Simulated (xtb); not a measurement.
Frequency calculation, with input and output: CrO4 (charge −2)

The run: frequency calculation of CrO4, charge −2. Method and program: GFN1-xTB (xtb 6.7.1).

The geometry was optimised with GFN1-xTB.

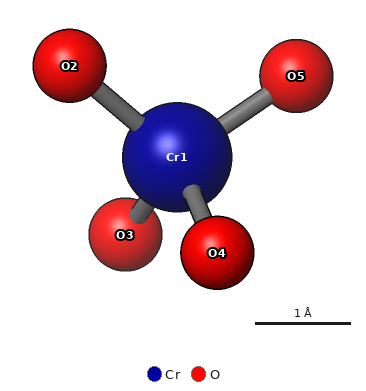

*The structure as given in the input (ball-and-stick view, seen on its broad side; atoms are numbered from 1 in the order of the input). Sticks mark near contacts.*

Bond lengths as drawn: Cr–O 1.58 Å.

## Summary

```csv
quantity,value
outcome,converged
electrons treated,32
total energy,−21.011434 hartree
dispersion energy,−0.001397 hartree
basis functions,26
HOMO,−1.51 eV
LUMO,2.86 eV
zero-point energy,0.012595 hartree
"wavenumbers, lowest and highest",336 and 955 cm⁻¹
hardware,"1 thread of Intel Xeon @ 2.50GHz (Skylake/Cascade Lake), 189 GiB of memory available, shared host"
peak memory,0.072 GiB
```

## Remarks

Settings chosen away from the usual ones: method = gfn1-xtb; task = frequencies; x = {"hess_scc_accuracy": 10}; geo = {"prev": "A"}. These settings are looser than, or depart from, a standard set-up, so the numbers are not reference values for this system.

## Input (coord)
```
$coord
     -0.000000000000     -0.000000000000     -0.000000000000  cr
      0.019388590039     -0.033013515397      2.987033393412  o
      2.809890466490      0.019237411949     -1.013856963123  o
     -1.421603169033      2.445815831319     -0.959584028824  o
     -1.407694784756     -2.432058625132     -1.013592401466  o
$end
```

## File .CHRG
```
-2
```

## File .UHF
```
0
```

## File xcontrol
```
$hess
   sccacc=10
$end
```

Launched with:
```bash
xtb coord -I xcontrol --gfn 1 --hess > coord.out 2> xtb.err
```

## The program's output
```
* xtb version 6.7.1
   ID    Z sym.   atoms
    1   24 cr     1
    2    8 o      2-5

           -------------------------------------------------
          |                Calculation Setup                |
           -------------------------------------------------

          program call               : xtb coord -I xcontrol --gfn 1 --hess
          coordinate file            : coord
          omp threads                :                     1

           -------------------------------------------------
          |                 G F N 1 - x T B                 |
           -------------------------------------------------

      * Hamiltonian:
        H0-scaling (s, p, d)           1.850000    2.250000    2.000000
        zeta-weighting                 0.000000
      * Dispersion:
        s8                             2.400000
        a1                             0.630000
        a2                             5.000000
        s9                             0.000000
      * Repulsion:
        kExp                           1.500000
        rExp                           1.000000
      * Coulomb:
        alpha                          2.000000
        third order                    atomic
        anisotropic                    false
      * Halogen bond correction:
        rad-scale                      1.300000
        damping                        0.440000

          ...................................................
          :                      SETUP                      :
          :.................................................:
          :  # basis functions                  26          :
          :  # atomic orbitals                  25          :
          :  # shells                           11          :
          :  # electrons                        32          :
          :  # halogen bonds                     0          :
          :  max. iterations                   250          :
          :  Hamiltonian                  GFN1-xTB          :
          :  restarted?                      false          :
          :  GBSA solvation                  false          :
          :  PC potential                    false          :
          :  electronic temp.          300.0000000     K    :
          :  accuracy                    1.0000000          :
          :  -> integral cutoff          0.2500000E+02      :
          :  -> integral neglect         0.1000000E-07      :
          :  -> SCF convergence          0.1000000E-05 Eh   :
          :  -> wf. convergence          0.2000000E-04 e    :
          :  Broyden damping             0.4000000          :
          :  net charge                         -2          :
          :  unpaired electrons                  0          :
          ...................................................

 iter      E             dE          RMSdq      gap      omega  full diag
   1    -19.8020524 -0.198021E+02  0.235E+01    2.28       0.0  T
   2    -14.1149830  0.568707E+01  0.260E+01   13.68       1.0  T
   3    -18.5680318 -0.445305E+01  0.155E+01    7.90       1.0  T
   4    -46.9426178 -0.283746E+02  0.507E+01    1.79       1.0  T
   5    -59.0494564 -0.121068E+02  0.591E+01    2.80       1.0  T
   6    -15.7389686  0.433105E+02  0.257E+01   12.05       1.0  T
   7    -15.9412055 -0.202237E+00  0.194E+01   10.91       1.0  T
   8    -20.4219544 -0.448075E+01  0.133E+01    3.11       1.0  T
   9    -19.9291622  0.492792E+00  0.180E+01    2.65       1.0  T
  10    -21.1086839 -0.117952E+01  0.175E+00    4.51       1.0  T
  11    -20.4347292  0.673955E+00  0.114E+01    3.13       1.0  T
  12    -20.9598543 -0.525125E+00  0.498E+00    3.77       1.0  T
  13    -21.0242872 -0.644329E-01  0.366E+00    3.91       1.0  T
  14    -21.1127559 -0.884686E-01  0.656E-01    4.47       1.0  T
  15    -21.0859968  0.267591E-01  0.177E+00    4.65       1.0  T
  16    -21.1020119 -0.160151E-01  0.120E+00    4.57       1.0  T
  17    -21.1169587 -0.149468E-01  0.149E-01    4.39       1.0  T
  18    -21.1165530  0.405679E-03  0.340E-01    4.33       1.0  T
  19    -21.1170459 -0.492867E-03  0.168E-01    4.35       1.0  T
  20    -21.1171779 -0.132069E-03  0.336E-02    4.37       1.3  T
  21    -21.1171332  0.447346E-04  0.624E-02    4.38       1.0  T
  22    -21.1171644 -0.311755E-04  0.341E-02    4.38       1.3  T
  23    -21.1171782 -0.137999E-04  0.868E-03    4.37       5.2  T
  24    -21.1171781  0.212485E-07  0.945E-03    4.37       4.7  T
  25    -21.1171786 -0.445091E-06  0.843E-04    4.37      53.0  T
  26    -21.1171786  0.166203E-07  0.171E-03    4.37      26.1  T
  27    -21.1171786 -0.231821E-07  0.462E-04    4.37      96.8  T
  28    -21.1171786 -0.185125E-08  0.365E-05    4.37    1223.6  T
  29    -21.1171786 -0.109459E-10  0.403E-06    4.37   11104.3  T

   *** convergence criteria satisfied after 29 iterations ***

         #    Occupation            Energy/Eh            Energy/eV
      -------------------------------------------------------------
         1        2.0000           -0.3131045              -8.5200
       ...           ...                  ...                  ...
        10        2.0000           -0.1018188              -2.7706
        11        2.0000           -0.0826940              -2.2502
        12        2.0000           -0.0826937              -2.2502
        13        2.0000           -0.0826933              -2.2502
        14        2.0000           -0.0554047              -1.5076
        15        2.0000           -0.0554043              -1.5076
        16        2.0000           -0.0554041              -1.5076 (HOMO)
        17                          0.1052148               2.8630 (LUMO)
        18                          0.1052153               2.8631
        19                          0.1739328               4.7330
        20                          0.1739342               4.7330
        21                          0.1739344               4.7330
       ...                                ...                  ...
        25                          0.7704536              20.9651
      -------------------------------------------------------------
                  HL-Gap            0.1606189 Eh            4.3707 eV
             Fermi-level            0.0249053 Eh            0.6777 eV

 SCC (total)                   0 d,  0 h,  0 min,  0.015 sec
 SCC setup                      ...        0 min,  0.000 sec (  1.097%)
 Dispersion                     ...        0 min,  0.000 sec (  0.303%)
 classical contributions        ...        0 min,  0.000 sec (  0.144%)
 integral evaluation            ...        0 min,  0.003 sec ( 17.150%)
 iterations                     ...        0 min,  0.008 sec ( 54.578%)
 molecular gradient             ...        0 min,  0.004 sec ( 25.022%)
 printout                       ...        0 min,  0.000 sec (  1.430%)

         :::::::::::::::::::::::::::::::::::::::::::::::::::::
         ::                     SUMMARY                     ::
         :::::::::::::::::::::::::::::::::::::::::::::::::::::
         :: total energy             -21.011434473326 Eh    ::
         :: gradient norm              0.000009987481 Eh/a0 ::
         :: HOMO-LUMO gap              4.370662093086 eV    ::
         ::.................................................::
         :: SCC energy               -21.117178594855 Eh    ::
         :: -> electrostatic           0.737215731257 Eh    ::
         :: repulsion energy           0.107141074192 Eh    ::
         :: dispersion energy         -0.001396952664 Eh    ::
         :: halogen bond corr.         0.000000000000 Eh    ::
         :: add. restraining           0.000000000000 Eh    ::
         :: total charge              -2.000000000000 e     ::
         :::::::::::::::::::::::::::::::::::::::::::::::::::::

           -------------------------------------------------
          |                Numerical Hessian                |
           -------------------------------------------------
step length          :   0.00500
SCC accuracy         :  10.00000
Hessian scale factor :   1.00000
frozen atoms in %    :   0.00000    0
RMS gradient         :   0.00001
estimated CPU  time      0.00 min

writing file <hessian>.

 projected vibrational frequencies (cm⁻¹)
eigval :       -0.00    -0.00    -0.00     0.00     0.00     0.00
eigval :      335.81   335.81   380.94   380.95   380.97   850.35
eigval :      954.62   954.66   954.67
           -------------------------------------------------
          |                Property Printout                |
           -------------------------------------------------

    * Orbital Energies and Occupations

         #    Occupation            Energy/Eh            Energy/eV
      -------------------------------------------------------------
         1        2.0000           -0.3131045              -8.5200
       ...           ...                  ...                  ...
         4        2.0000           -0.3110102              -8.4630
         5        2.0000           -0.1197874              -3.2596
         6        2.0000           -0.1197871              -3.2596
         7        2.0000           -0.1197868              -3.2596
         8        2.0000           -0.1193881              -3.2487
         9        2.0000           -0.1193879              -3.2487
        10        2.0000           -0.1018188              -2.7706
        11        2.0000           -0.0826940              -2.2502
        12        2.0000           -0.0826937              -2.2502
        13        2.0000           -0.0826933              -2.2502
        14        2.0000           -0.0554047              -1.5076
        15        2.0000           -0.0554043              -1.5076
        16        2.0000           -0.0554041              -1.5076 (HOMO)
        17                          0.1052148               2.8630 (LUMO)
        18                          0.1052153               2.8631
        19                          0.1739328               4.7330
        20                          0.1739342               4.7330
        21                          0.1739344               4.7330
        22                          0.4148172              11.2878
        23                          0.7704485              20.9650
        24                          0.7704503              20.9650
        25                          0.7704536              20.9651
      -------------------------------------------------------------
                  HL-Gap            0.1606189 Eh            4.3707 eV
             Fermi-level            0.0249053 Eh            0.6777 eV

  Mulliken/CM5 charges         n(s)   n(p)   n(d)
     1cr    0.80744  1.58759   0.353  1.276  3.564
     2o    -0.70186 -0.89690   1.719  4.983  0.000
     3o    -0.70186 -0.89690   1.719  4.983  0.000
     4o    -0.70186 -0.89690   1.719  4.983  0.000
     5o    -0.70186 -0.89690   1.719  4.983  0.000

Wiberg/Mayer (AO) data.
largest (>0.10) Wiberg bond orders for each atom

 ---------------------------------------------------------------------------
     #   Z sym  total        # sym  WBO       # sym  WBO       # sym  WBO
 ---------------------------------------------------------------------------
     1  24 cr   7.093 --     3 o    1.773     4 o    1.773     2 o    1.773
                             5 o    1.773
     2   8 o    2.143 --     1 cr   1.773     5 o    0.123     4 o    0.123
                             3 o    0.123
     3   8 o    2.143 --     1 cr   1.773     5 o    0.123     4 o    0.123
                             2 o    0.123
     4   8 o    2.143 --     1 cr   1.773     2 o    0.123     5 o    0.123
                             3 o    0.123
     5   8 o    2.143 --     1 cr   1.773     2 o    0.123     3 o    0.123
                             4 o    0.123
 ---------------------------------------------------------------------------

Topologies differ in total number of bonds
Writing topology from bond orders to xtbtopo.mol

 dipole moment from electron density (au)
     X       Y       Z
   0.0000   0.0000  -0.0000  total (Debye):    0.000

Molecule has the following symmetry elements: 4*(C3) 3*(C2) 3*(S4) 6*(sigma)
It seems to be the Td point group
           -------------------------------------------------
          |               Frequency Printout                |
           -------------------------------------------------
 projected vibrational frequencies (cm⁻¹)
eigval :       -0.00    -0.00    -0.00     0.00     0.00     0.00
eigval :      335.81   335.81   380.94   380.95   380.97   850.35
eigval :      954.62   954.66   954.67
 reduced masses (amu)
   1: 29.97   2: 23.94   3: 31.88   4: 24.65   5: 16.21   6: 17.76   7: 16.00   8: 16.00
   9: 24.56  10: 24.56  11: 24.56  12: 16.00  13: 27.30  14: 27.30  15: 27.30
 IR intensities (km·mol⁻¹)
   1: 28.75   2: 16.27   3: 32.74   4: 17.85   5:  0.42   6:  3.56   7:  0.00   8:  0.00
   9: 53.01  10: 53.34  11: 53.73  12:  0.00  13:259.76  14:259.92  15:260.02
 Raman intensities (Ä⁴*amu⁻¹)
   1:  0.00   2:  0.00   3:  0.00   4:  0.00   5:  0.00   6:  0.00   7:  0.00   8:  0.00
   9:  0.00  10:  0.00  11:  0.00  12:  0.00  13:  0.00  14:  0.00  15:  0.00
 output can be read by thermo (or use thermo option).
 writing <g98.out> molden fake output.
 recommended (thermochemical) frequency scaling factor: 1.0
           -------------------------------------------------
          |             Thermodynamic Functions             |
           -------------------------------------------------

td  symmetry found (for desy threshold:  0.10E+00) used in thermo

          ...................................................
          :                      SETUP                      :
          :.................................................:
          :  # frequencies                           9      :
          :  # imaginary freq.                       0      :
          :  linear?                             false      :
          :  only rotor calc.                    false      :
          :  symmetry                               td      :
          :  rotational number                      12      :
          :  scaling factor                  1.0000000      :
          :  rotor cutoff                   50.0000000 cm⁻¹ :
          :  imag. cutoff                  -20.0000000 cm⁻¹ :
          :.................................................:

    mode    ω/cm⁻¹     T·S(HO)/kcal·mol⁻¹    T·S(FR)/kcal·mol⁻¹   T·S(vib)
   ------------------------------------------------------------------------
   ------------------------------------------------------------------------

   temp. (K)  partition function   enthalpy   heat capacity  entropy
                                   cal/mol     cal/K/mol   cal/K/mol   J/K/mol
 298.15  VIB   2.74                 1215.034      9.600      6.078
         ROT  0.701E+04              888.752      2.981     20.578
         INT  0.192E+05             2103.786     12.580     26.656
         TR   0.121E+28             1481.254      4.968     40.142
         TOT                        3585.0404    17.5486    66.7976   279.4812

       T/K    H(0)-H(T)+PV         H(T)/Eh          T*S/Eh         G(T)/Eh
   ------------------------------------------------------------------------
    298.15    0.571313E-02    0.183086E-01    0.317377E-01   -0.134291E-01
   ------------------------------------------------------------------------

         :::::::::::::::::::::::::::::::::::::::::::::::::::::
         ::                  THERMODYNAMIC                  ::
         :::::::::::::::::::::::::::::::::::::::::::::::::::::
         :: total free energy         -21.024863572466 Eh   ::
         ::.................................................::
         :: total energy              -21.011434473326 Eh   ::
         :: zero point energy           0.012595478532 Eh   ::
         :: G(RRHO) w/o ZPVE           -0.026024577672 Eh   ::
         :: G(RRHO) contrib.           -0.013429099140 Eh   ::
         :::::::::::::::::::::::::::::::::::::::::::::::::::::

           -------------------------------------------------
          | TOTAL ENERGY              -21.011434473326 Eh   |
          | TOTAL ENTHALPY            -20.993125869290 Eh   |
          | TOTAL FREE ENERGY         -21.024863572466 Eh   |
          | GRADIENT NORM               0.000009985687 Eh/α |
          | HOMO-LUMO GAP               4.370662662853 eV   |
           -------------------------------------------------

------------------------------------------------------------------------
------------------------------------------------------------------------
 total:
 *  cpu-time:     0 d,  0 h,  0 min,  0.296 sec
 * ratio c/w:     0.973 speedup
 SCF:
 *  cpu-time:     0 d,  0 h,  0 min,  0.015 sec
 * ratio c/w:     0.982 speedup
 analytical hessian:
 *  cpu-time:     0 d,  0 h,  0 min,  0.268 sec
 * ratio c/w:     0.976 speedup
```

## File vibspectrum
```
$vibrational spectrum
#  mode     symmetry     wave number   IR intensity    selection rules
#                         cm**(-1)      (km*mol⁻¹)        IR
     1                      -0.00         0.00000          -
     2                      -0.00         0.00000          -
     3                      -0.00         0.00000          -
     4                       0.00         0.00000          -
     5                       0.00         0.00000          -
     6                       0.00         0.00000          -
     7        a            335.81         0.00027         NO
     8        a            335.81         0.00026         NO
     9        a            380.94        53.00752         YES
    10        a            380.95        53.34132         YES
    11        a            380.97        53.73012         YES
    12        a            850.35         0.00002         NO
    13        a            954.62       259.76497         YES
    14        a            954.66       259.92279         YES
    15        a            954.67       260.02249         YES
$end
```

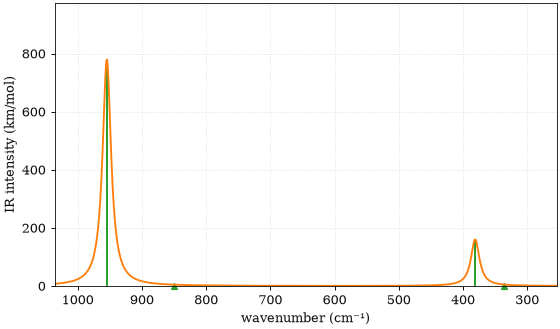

*Harmonic infrared spectrum, unscaled: sticks (degenerate modes added up, dark ones marked on the axis) with a Lorentzian envelope of 16 cm⁻¹ full width, scaled to the tallest stick.*

9 modes from 336 to 955 cm⁻¹, none imaginary. The strongest line is at 955 cm⁻¹ (780 km/mol). All modes, in cm⁻¹ (km/mol): 336 (0.0), 336 (0.0), 381 (53), 381 (53), 381 (54), 850 (0.0), 955 (260), 955 (260), 955 (260).
